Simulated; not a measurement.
```yaml
crystal:
  periodic: [false, false, false]
  atoms:
    - {symbol: C, position_ang: [0.243696, 1.530374, -1.856608]}
    - {symbol: C, position_ang: [0.356703, 0.940869, -0.927657]}
    - {symbol: B, position_ang: [0.510429, 0.134636, 0.342317]}
    - {symbol: C, position_ang: [-0.497090, -0.971508, 0.768497]}
    - {symbol: H, position_ang: [0.136958, 2.100282, -2.750832]}
    - {symbol: H, position_ang: [1.454569, 0.376772, 1.040181]}
    - {symbol: H, position_ang: [0.040693, -1.912136, 0.938804]}
    - {symbol: H, position_ang: [-1.316631, -1.148896, 0.072547]}
    - {symbol: H, position_ang: [-0.914469, -0.712332, 1.750086]}
basis:
  gaussian: {orbitals: def2-TZVPP}
hamiltonian: {xc: r2scan, dispersion: d4}
```

Geometry: moved along internal coordinates away from the minimum.

Describe the molecule in this file.

Formula C₃H₅B. Its SMILES string is `C#CBC`. It has no ring. Among its groups: alkyne, B–H bond. Coordination: 2 C linear; 1 B trigonal planar; 1 C tetrahedral.

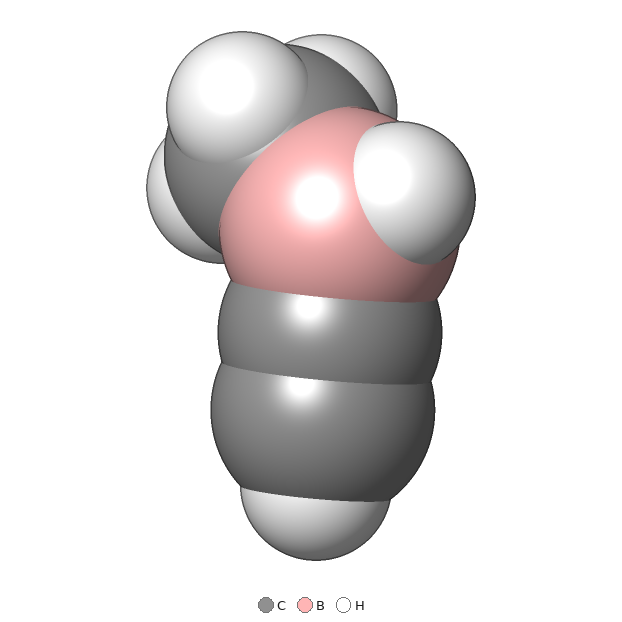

Source: calculation with the program.

The run behind this (9 atoms in its input) took 2.4 s of wall time on 4 threads (processor not recorded). The program was a development build.
